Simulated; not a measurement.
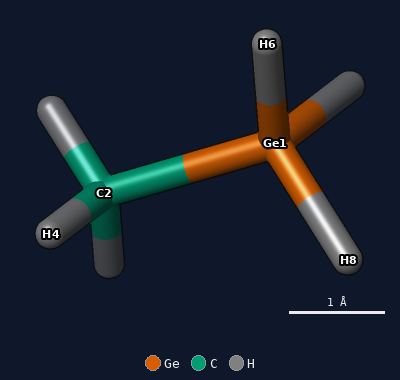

Figure 1. The input geometry (stick view, seen at a tilt; atoms are numbered from 1 in the order of the input). Sticks mark near contacts. Bond lengths as drawn: C–Ge 1.96 Å, C–H 1.09 Å and Ge–H 1.54 Å.

**Molecular dynamics, with input and output: CH₆Ge (part 1 of 3)**

System: CH₆Ge.
Method: RHF/def2-SVP.

It belongs to a series of runs on one base structure; here: dynamics from the start. Figures and captions count atoms from 1; the log counts them from 0 in places.

### What the program printed
```
Engine: dft, x86_64-unknown-linux-gnu
Functional definition: HF
  exchange = exact_x
  correlation = 0
832 factors; integrals over basis functions are off by at most 4.6e-4 eV
mean field evaluation 1: about -57589.6091 eV, gradient 2.1e1 eV
mean field evaluation 2: about -57589.6353 eV, gradient 2.1e1 eV
mean field evaluation 4: about -57590.9398 eV, gradient 2.2e0 eV
mean field evaluation 8: about -57590.9566 eV, gradient 1.0e-1 eV
mean field -57590.95662801 eV, -2116.4286195268 hartree, gradient 2.0e-5 eV, S^2 0.000000; 0 other end points of the search recorded, 0 dependent functions left out
the calculation of the forces begins
reference -57590.95662801 eV, -2116.4286195268 hartree; 22, 22 occupied and 54, 54 virtual orbitals, 832 factors
md step     0: t =     0.00 fs  T =    87.5 K  F+E_penalty+E_count = -57590.95662801 eV  E_kin = 0.090482 eV  (30 SCF iters)
these checks for a lower state are left out or cut short: starts, cluster_reference, orbital_swaps, neighbouring_geometries, increment
832 factors; integrals over basis functions are off by at most 4.6e-4 eV
mean field evaluation 16: about -57590.9372 eV, gradient 1.2e-4 eV
mean field -57590.93721946 eV, -2116.4279062760 hartree, gradient 8.6e-6 eV, S^2 0.000000; 0 other end points of the search recorded, 0 dependent functions left out
the calculation of the forces begins
reference -57590.93721946 eV, -2116.4279062760 hartree; 22, 22 occupied and 54, 54 virtual orbitals, 832 factors
md step     1: t =     1.00 fs  T =    70.5 K  F+E_penalty+E_count = -57590.93721946 eV  E_kin = 0.072923 eV  (29 SCF iters)
[... from here on the SCF iterations and repeated set-up lines of each step are left out, up to the last step ...]
md step     2: t =     2.00 fs  T =    37.7 K  F+E_penalty+E_count = -57590.90168858 eV  E_kin = 0.038968 eV  (28 SCF iters)
md step     3: t =     3.00 fs  T =    27.8 K  F+E_penalty+E_count = -57590.88637868 eV  E_kin = 0.028767 eV  (23 SCF iters)
md step     4: t =     4.00 fs  T =    32.8 K  F+E_penalty+E_count = -57590.90256982 eV  E_kin = 0.033947 eV  (24 SCF iters)
md step     5: t =     5.00 fs  T =    65.8 K  F+E_penalty+E_count = -57590.92999497 eV  E_kin = 0.068073 eV  (30 SCF iters)
md step     6: t =     6.00 fs  T =    59.8 K  F+E_penalty+E_count = -57590.92903863 eV  E_kin = 0.061799 eV  (29 SCF iters)
md step     7: t =     7.00 fs  T =    37.3 K  F+E_penalty+E_count = -57590.90075956 eV  E_kin = 0.038599 eV  (30 SCF iters)
md step     8: t =     8.00 fs  T =    28.3 K  F+E_penalty+E_count = -57590.89010318 eV  E_kin = 0.029288 eV  (23 SCF iters)
md step     9: t =     9.00 fs  T =    52.7 K  F+E_penalty+E_count = -57590.91582702 eV  E_kin = 0.054531 eV  (29 SCF iters)
md step    10: t =    10.00 fs  T =    67.3 K  F+E_penalty+E_count = -57590.93972199 eV  E_kin = 0.069551 eV  (30 SCF iters)
md step    11: t =    11.00 fs  T =    57.9 K  F+E_penalty+E_count = -57590.93218672 eV  E_kin = 0.059845 eV  (29 SCF iters)
md step    12: t =    12.00 fs  T =    40.8 K  F+E_penalty+E_count = -57590.90874971 eV  E_kin = 0.042161 eV  (29 SCF iters)
md step    13: t =    13.00 fs  T =    45.7 K  F+E_penalty+E_count = -57590.89800315 eV  E_kin = 0.047304 eV  (29 SCF iters)
md step    14: t =    14.00 fs  T =    68.7 K  F+E_penalty+E_count = -57590.91277225 eV  E_kin = 0.071091 eV  (29 SCF iters)
md step    15: t =    15.00 fs  T =    92.6 K  F+E_penalty+E_count = -57590.93657904 eV  E_kin = 0.095750 eV  (30 SCF iters)
md step    16: t =    16.00 fs  T =    90.0 K  F+E_penalty+E_count = -57590.93581690 eV  E_kin = 0.093104 eV  (29 SCF iters)
md step    17: t =    17.00 fs  T =    57.6 K  F+E_penalty+E_count = -57590.90957699 eV  E_kin = 0.059594 eV  (30 SCF iters)
md step    18: t =    18.00 fs  T =    42.4 K  F+E_penalty+E_count = -57590.89535413 eV  E_kin = 0.043857 eV  (24 SCF iters)
md step    19: t =    19.00 fs  T =    54.1 K  F+E_penalty+E_count = -57590.90893707 eV  E_kin = 0.055899 eV  (30 SCF iters)
md step    20: t =    20.00 fs  T =    70.2 K  F+E_penalty+E_count = -57590.92787423 eV  E_kin = 0.072552 eV  (29 SCF iters)
md step    21: t =    21.00 fs  T =    76.8 K  F+E_penalty+E_count = -57590.92774726 eV  E_kin = 0.079449 eV  (31 SCF iters)
md step    22: t =    22.00 fs  T =    52.7 K  F+E_penalty+E_count = -57590.91101098 eV  E_kin = 0.054526 eV  (30 SCF iters)
md step    23: t =    23.00 fs  T =    39.1 K  F+E_penalty+E_count = -57590.89732850 eV  E_kin = 0.040398 eV  (30 SCF iters)
md step    24: t =    24.00 fs  T =    45.1 K  F+E_penalty+E_count = -57590.90023019 eV  E_kin = 0.046639 eV  (23 SCF iters)
md step    25: t =    25.00 fs  T =    63.2 K  F+E_penalty+E_count = -57590.91490065 eV  E_kin = 0.065311 eV  (30 SCF iters)
md step    26: t =    26.00 fs  T =    59.2 K  F+E_penalty+E_count = -57590.91850565 eV  E_kin = 0.061219 eV  (30 SCF iters)
md step    27: t =    27.00 fs  T =    48.9 K  F+E_penalty+E_count = -57590.90513456 eV  E_kin = 0.050589 eV  (30 SCF iters)
md step    28: t =    28.00 fs  T =    41.6 K  F+E_penalty+E_count = -57590.89298934 eV  E_kin = 0.043040 eV  (24 SCF iters)
md step    29: t =    29.00 fs  T =    45.4 K  F+E_penalty+E_count = -57590.90035560 eV  E_kin = 0.046914 eV  (23 SCF iters)
md step    30: t =    30.00 fs  T =    68.5 K  F+E_penalty+E_count = -57590.91755427 eV  E_kin = 0.070820 eV  (30 SCF iters)
md step    31: t =    31.00 fs  T =    77.1 K  F+E_penalty+E_count = -57590.91732471 eV  E_kin = 0.079750 eV  (28 SCF iters)
md step    32: t =    32.00 fs  T =    53.5 K  F+E_penalty+E_count = -57590.89526291 eV  E_kin = 0.055371 eV  (30 SCF iters)
md step    33: t =    33.00 fs  T =    36.0 K  F+E_penalty+E_count = -57590.87929484 eV  E_kin = 0.037186 eV  (30 SCF iters)
md step    34: t =    34.00 fs  T =    44.5 K  F+E_penalty+E_count = -57590.88865442 eV  E_kin = 0.046050 eV  (22 SCF iters)
md step    35: t =    35.00 fs  T =    73.5 K  F+E_penalty+E_count = -57590.91565014 eV  E_kin = 0.076022 eV  (30 SCF iters)
md step    36: t =    36.00 fs  T =    90.3 K  F+E_penalty+E_count = -57590.92735285 eV  E_kin = 0.093402 eV  (29 SCF iters)
md step    37: t =    37.00 fs  T =    67.1 K  F+E_penalty+E_count = -57590.89945093 eV  E_kin = 0.069362 eV  (28 SCF iters)
md step    38: t =    38.00 fs  T =    31.6 K  F+E_penalty+E_count = -57590.87194201 eV  E_kin = 0.032675 eV  (30 SCF iters)
md step    39: t =    39.00 fs  T =    53.3 K  F+E_penalty+E_count = -57590.89030727 eV  E_kin = 0.055121 eV  (30 SCF iters)
md step    40: t =    40.00 fs  T =    76.6 K  F+E_penalty+E_count = -57590.91666390 eV  E_kin = 0.079181 eV  (29 SCF iters)
md step    41: t =    41.00 fs  T =    75.1 K  F+E_penalty+E_count = -57590.91165991 eV  E_kin = 0.077628 eV  (29 SCF iters)
md step    42: t =    42.00 fs  T =    60.5 K  F+E_penalty+E_count = -57590.89063035 eV  E_kin = 0.062596 eV  (30 SCF iters)
md step    43: t =    43.00 fs  T =    54.1 K  F+E_penalty+E_count = -57590.88255101 eV  E_kin = 0.055935 eV  (30 SCF iters)
md step    44: t =    44.00 fs  T =    62.5 K  F+E_penalty+E_count = -57590.89044142 eV  E_kin = 0.064589 eV  (30 SCF iters)
md step    45: t =    45.00 fs  T =    84.3 K  F+E_penalty+E_count = -57590.90273947 eV  E_kin = 0.087199 eV  (29 SCF iters)
md step    46: t =    46.00 fs  T =    83.7 K  F+E_penalty+E_count = -57590.90340849 eV  E_kin = 0.086563 eV  (29 SCF iters)
md step    47: t =    47.00 fs  T =    67.1 K  F+E_penalty+E_count = -57590.88344617 eV  E_kin = 0.069378 eV  (30 SCF iters)
md step    48: t =    48.00 fs  T =    49.8 K  F+E_penalty+E_count = -57590.85989898 eV  E_kin = 0.051534 eV  (30 SCF iters)
md step    49: t =    49.00 fs  T =    42.5 K  F+E_penalty+E_count = -57590.85880923 eV  E_kin = 0.043997 eV  (24 SCF iters)
md step    50: t =    50.00 fs  T =    46.2 K  F+E_penalty+E_count = -57590.87596970 eV  E_kin = 0.047744 eV  (29 SCF iters)
md step    51: t =    51.00 fs  T =    61.4 K  F+E_penalty+E_count = -57590.89252164 eV  E_kin = 0.063447 eV  (29 SCF iters)
md step    52: t =    52.00 fs  T =    71.0 K  F+E_penalty+E_count = -57590.89906970 eV  E_kin = 0.073399 eV  (30 SCF iters)
md step    53: t =    53.00 fs  T =    80.6 K  F+E_penalty+E_count = -57590.90080598 eV  E_kin = 0.083320 eV  (30 SCF iters)
md step    54: t =    54.00 fs  T =    83.7 K  F+E_penalty+E_count = -57590.90370444 eV  E_kin = 0.086560 eV  (30 SCF iters)
md step    55: t =    55.00 fs  T =    91.6 K  F+E_penalty+E_count = -57590.90615178 eV  E_kin = 0.094723 eV  (29 SCF iters)
md step    56: t =    56.00 fs  T =   104.8 K  F+E_penalty+E_count = -57590.90607744 eV  E_kin = 0.108353 eV  (30 SCF iters)
md step    57: t =    57.00 fs  T =   113.2 K  F+E_penalty+E_count = -57590.90150314 eV  E_kin = 0.117048 eV  (30 SCF iters)
md step    58: t =    58.00 fs  T =   105.0 K  F+E_penalty+E_count = -57590.89996702 eV  E_kin = 0.108543 eV  (30 SCF iters)
md step    59: t =    59.00 fs  T =    96.8 K  F+E_penalty+E_count = -57590.90665362 eV  E_kin = 0.100102 eV  (29 SCF iters)
md step    60: t =    60.00 fs  T =   111.6 K  F+E_penalty+E_count = -57590.91213416 eV  E_kin = 0.115355 eV  (29 SCF iters)
md step    61: t =    61.00 fs  T =   102.0 K  F+E_penalty+E_count = -57590.90386980 eV  E_kin = 0.105469 eV  (29 SCF iters)
md step    62: t =    62.00 fs  T =    94.0 K  F+E_penalty+E_count = -57590.88142240 eV  E_kin = 0.097209 eV  (30 SCF iters)
md step    63: t =    63.00 fs  T =    81.6 K  F+E_penalty+E_count = -57590.86304448 eV  E_kin = 0.084384 eV  (30 SCF iters)
md step    64: t =    64.00 fs  T =    81.1 K  F+E_penalty+E_count = -57590.86214671 eV  E_kin = 0.083888 eV  (31 SCF iters)
md step    65: t =    65.00 fs  T =    87.1 K  F+E_penalty+E_count = -57590.87408142 eV  E_kin = 0.090058 eV  (28 SCF iters)
md step    66: t =    66.00 fs  T =   102.1 K  F+E_penalty+E_count = -57590.88173371 eV  E_kin = 0.105609 eV  (29 SCF iters)
md step    67: t =    67.00 fs  T =    94.7 K  F+E_penalty+E_count = -57590.87281212 eV  E_kin = 0.097921 eV  (28 SCF iters)
md step    68: t =    68.00 fs  T =    79.7 K  F+E_penalty+E_count = -57590.85760360 eV  E_kin = 0.082428 eV  (29 SCF iters)
md step    69: t =    69.00 fs  T =    74.8 K  F+E_penalty+E_count = -57590.85588525 eV  E_kin = 0.077314 eV  (30 SCF iters)
md step    70: t =    70.00 fs  T =    86.4 K  F+E_penalty+E_count = -57590.86768700 eV  E_kin = 0.089345 eV  (29 SCF iters)
md step    71: t =    71.00 fs  T =    99.1 K  F+E_penalty+E_count = -57590.87338272 eV  E_kin = 0.102502 eV  (29 SCF iters)
md step    72: t =    72.00 fs  T =   107.1 K  F+E_penalty+E_count = -57590.87265768 eV  E_kin = 0.110714 eV  (29 SCF iters)
md step    73: t =    73.00 fs  T =   113.9 K  F+E_penalty+E_count = -57590.88049575 eV  E_kin = 0.117827 eV  (30 SCF iters)
md step    74: t =    74.00 fs  T =   133.4 K  F+E_penalty+E_count = -57590.89483755 eV  E_kin = 0.137946 eV  (30 SCF iters)
md step    75: t =    75.00 fs  T =   148.7 K  F+E_penalty+E_count = -57590.90296732 eV  E_kin = 0.153734 eV  (30 SCF iters)
md step    76: t =    76.00 fs  T =   140.4 K  F+E_penalty+E_count = -57590.89399868 eV  E_kin = 0.145156 eV  (29 SCF iters)
md step    77: t =    77.00 fs  T =   119.4 K  F+E_penalty+E_count = -57590.86415183 eV  E_kin = 0.123479 eV  (30 SCF iters)
md step    78: t =    78.00 fs  T =    82.8 K  F+E_penalty+E_count = -57590.83459480 eV  E_kin = 0.085630 eV  (30 SCF iters)
md step    79: t =    79.00 fs  T =    97.4 K  F+E_penalty+E_count = -57590.84248033 eV  E_kin = 0.100750 eV  (30 SCF iters)
md step    80: t =    80.00 fs  T =   122.8 K  F+E_penalty+E_count = -57590.88280802 eV  E_kin = 0.126969 eV  (30 SCF iters)
md step    81: t =    81.00 fs  T =   145.4 K  F+E_penalty+E_count = -57590.91162858 eV  E_kin = 0.150331 eV  (29 SCF iters)
md step    82: t =    82.00 fs  T =   120.4 K  F+E_penalty+E_count = -57590.90801438 eV  E_kin = 0.124533 eV  (29 SCF iters)
md step    83: t =    83.00 fs  T =    93.0 K  F+E_penalty+E_count = -57590.88824616 eV  E_kin = 0.096133 eV  (29 SCF iters)
md step    84: t =    84.00 fs  T =    88.5 K  F+E_penalty+E_count = -57590.87031267 eV  E_kin = 0.091503 eV  (30 SCF iters)
md step    85: t =    85.00 fs  T =    84.1 K  F+E_penalty+E_count = -57590.86703864 eV  E_kin = 0.086917 eV  (29 SCF iters)
md step    86: t =    86.00 fs  T =    90.6 K  F+E_penalty+E_count = -57590.87377470 eV  E_kin = 0.093637 eV  (31 SCF iters)
md step    87: t =    87.00 fs  T =    86.2 K  F+E_penalty+E_count = -57590.88113669 eV  E_kin = 0.089188 eV  (28 SCF iters)
md step    88: t =    88.00 fs  T =   116.2 K  F+E_penalty+E_count = -57590.89335858 eV  E_kin = 0.120207 eV  (30 SCF iters)
md step    89: t =    89.00 fs  T =   137.4 K  F+E_penalty+E_count = -57590.90752605 eV  E_kin = 0.142035 eV  (29 SCF iters)
md step    90: t =    90.00 fs  T =   141.7 K  F+E_penalty+E_count = -57590.91188384 eV  E_kin = 0.146501 eV  (28 SCF iters)
md step    91: t =    91.00 fs  T =   130.4 K  F+E_penalty+E_count = -57590.89770039 eV  E_kin = 0.134834 eV  (29 SCF iters)
md step    92: t =    92.00 fs  T =   129.6 K  F+E_penalty+E_count = -57590.87724995 eV  E_kin = 0.133992 eV  (29 SCF iters)
md step    93: t =    93.00 fs  T =   113.0 K  F+E_penalty+E_count = -57590.87036483 eV  E_kin = 0.116867 eV  (30 SCF iters)
md step    94: t =    94.00 fs  T =   141.8 K  F+E_penalty+E_count = -57590.88392143 eV  E_kin = 0.146677 eV  (30 SCF iters)
md step    95: t =    95.00 fs  T =   169.4 K  F+E_penalty+E_count = -57590.90835833 eV  E_kin = 0.175142 eV  (29 SCF iters)
md step    96: t =    96.00 fs  T =   194.8 K  F+E_penalty+E_count = -57590.92239159 eV  E_kin = 0.201457 eV  (29 SCF iters)
md step    97: t =    97.00 fs  T =   179.0 K  F+E_penalty+E_count = -57590.91302951 eV  E_kin = 0.185054 eV  (29 SCF iters)
md step    98: t =    98.00 fs  T =   156.9 K  F+E_penalty+E_count = -57590.88993213 eV  E_kin = 0.162225 eV  (29 SCF iters)
md step    99: t =    99.00 fs  T =   136.3 K  F+E_penalty+E_count = -57590.86953033 eV  E_kin = 0.140987 eV  (30 SCF iters)
md step   100: t =   100.00 fs  T =   130.1 K  F+E_penalty+E_count = -57590.85731700 eV  E_kin = 0.134532 eV  (30 SCF iters)
md step   101: t =   101.00 fs  T =   116.5 K  F+E_penalty+E_count = -57590.85481462 eV  E_kin = 0.120443 eV  (29 SCF iters)
md step   102: t =   102.00 fs  T =   130.3 K  F+E_penalty+E_count = -57590.86196366 eV  E_kin = 0.134742 eV  (29 SCF iters)
md step   103: t =   103.00 fs  T =   151.7 K  F+E_penalty+E_count = -57590.87824491 eV  E_kin = 0.156833 eV  (29 SCF iters)
md step   104: t =   104.00 fs  T =   149.6 K  F+E_penalty+E_count = -57590.89197528 eV  E_kin = 0.154724 eV  (29 SCF iters)
md step   105: t =   105.00 fs  T =   150.9 K  F+E_penalty+E_count = -57590.89306365 eV  E_kin = 0.156074 eV  (29 SCF iters)
md step   106: t =   106.00 fs  T =   162.9 K  F+E_penalty+E_count = -57590.87840289 eV  E_kin = 0.168441 eV  (29 SCF iters)
md step   107: t =   107.00 fs  T =   139.3 K  F+E_penalty+E_count = -57590.85509636 eV  E_kin = 0.144030 eV  (29 SCF iters)
md step   108: t =   108.00 fs  T =   146.4 K  F+E_penalty+E_count = -57590.84684225 eV  E_kin = 0.151390 eV  (31 SCF iters)
md step   109: t =   109.00 fs  T =   145.3 K  F+E_penalty+E_count = -57590.86316721 eV  E_kin = 0.150282 eV  (30 SCF iters)
md step   110: t =   110.00 fs  T =   183.4 K  F+E_penalty+E_count = -57590.89237799 eV  E_kin = 0.189694 eV  (30 SCF iters)
md step   111: t =   111.00 fs  T =   207.3 K  F+E_penalty+E_count = -57590.91357739 eV  E_kin = 0.214330 eV  (29 SCF iters)
md step   112: t =   112.00 fs  T =   204.2 K  F+E_penalty+E_count = -57590.90962515 eV  E_kin = 0.211143 eV  (29 SCF iters)
md step   113: t =   113.00 fs  T =   181.7 K  F+E_penalty+E_count = -57590.88671081 eV  E_kin = 0.187842 eV  (29 SCF iters)
md step   114: t =   114.00 fs  T =   159.6 K  F+E_penalty+E_count = -57590.86233785 eV  E_kin = 0.165055 eV  (30 SCF iters)
md step   115: t =   115.00 fs  T =   149.3 K  F+E_penalty+E_count = -57590.84755783 eV  E_kin = 0.154347 eV  (30 SCF iters)
md step   116: t =   116.00 fs  T =   153.6 K  F+E_penalty+E_count = -57590.84512949 eV  E_kin = 0.158862 eV  (30 SCF iters)
md step   117: t =   117.00 fs  T =   134.6 K  F+E_penalty+E_count = -57590.85157515 eV  E_kin = 0.139207 eV  (29 SCF iters)
md step   118: t =   118.00 fs  T =   138.0 K  F+E_penalty+E_count = -57590.86103414 eV  E_kin = 0.142688 eV  (29 SCF iters)
md step   119: t =   119.00 fs  T =   141.1 K  F+E_penalty+E_count = -57590.86621517 eV  E_kin = 0.145911 eV  (30 SCF iters)
```

Time and hardware: the run behind this (8 atoms in its input) took 2.9 min of wall time on one thread of Intel Xeon 6975P-C (Granite Rapids), with a peak memory of 0.15 GiB. The command was `dft run input.yaml --threads 1 --pin off --max-ram 2048MiB --backend cpu --events-out ev --progress --plain --runs-dir out`. The host was shared with other jobs. The program was a development build.
